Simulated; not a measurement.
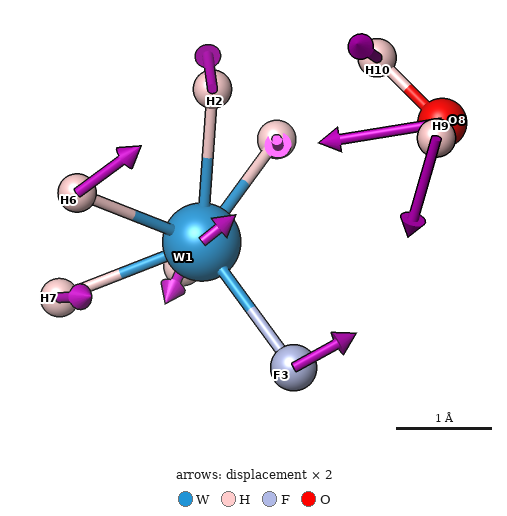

A relaxation of WH$_{7}$OF. The starting structure is drawn; purple arrows show the displacements, 2 times their true length. The two geometries are superimposed by the best rigid fit.

The picture is a ball-and-stick view, seen from a free direction.

The run was meant to prepare an end point of a later path (reaction) calculation, from a guessed geometry; whether the relaxed structure still is that end point isn't judged here.

These are results of RKS CAM-B3LYP/def2-SVP, not measurements. Settings: no spin polarisation; force threshold 0.03 eV/Å; at most 50 steps.

Q: What did the optimiser do to the structure, and how much energy did it gain?

A: After 15 geometry steps the energy has fallen by 7.73 kcal/mol. Largest force component: 0.77 eV/Å at the start, 0.026 eV/Å at the end. The atom that moves furthest after the best rigid fit is the O atom (0.67 Å). By element the largest moves are O 0.67 Å, H 0.64 Å, F 0.39 Å, W 0.24 Å. Among the contacts that change: O–W 3.130 → 2.385 Å, H–W 3.548 → 2.947 Å, H–W 2.923 → 2.998 Å, F–W 1.828 → 1.863 Å. New bonds form, among them: O–W (3.13 → 2.38 Å). Bond angles that change, for instance: H–W–F 119.9° → 134.7°, H–W–H 118.9° → 112.3°, F–W–H 112.7° → 106.3°.

The CAM-B3LYP/def2-SVP relaxation behind this (10 atoms in its input) needed 24 s of wall time on 4 threads of Intel Xeon Platinum 8488C (Sapphire Rapids), with a peak memory of 0.24 GiB. The command was `dft run input.yaml --threads 4 --pin off --max-ram 5120MiB --backend cpu --events-out ev --progress --plain --runs-dir out`. The host was shared with other jobs. The program was a development build.
